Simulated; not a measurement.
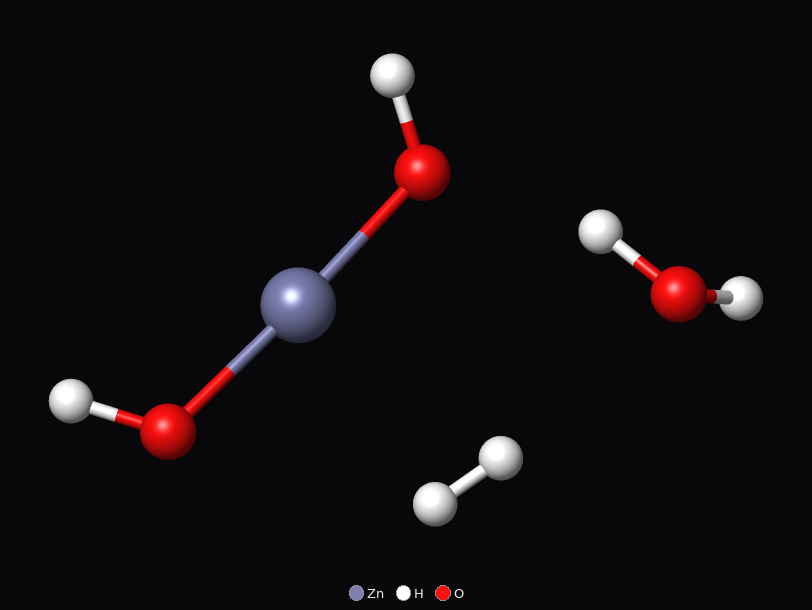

Harmonic vibrations computed with RKS PBE0-D4/def2-TZVP at a stationary point of the same level.

> Minimum or transition state?

A minimum: no imaginary frequency, and the lowest mode lies at 37 cm⁻¹.

> List the wavenumbers.

24 modes: 37, 77, 124, 146, 166, 188, 205, 247, 270, 346, 379, 517, 591, 697, 735, 755, 789, 854, 1646, 3580, 3911, 3918, 3921, 4195 cm⁻¹.

Run time: the PBE0-D4/def2-TZVP vibrational analysis behind this (10 atoms in its input) needed 58 s of wall time on 8 threads (processor not recorded). The program was a development build.
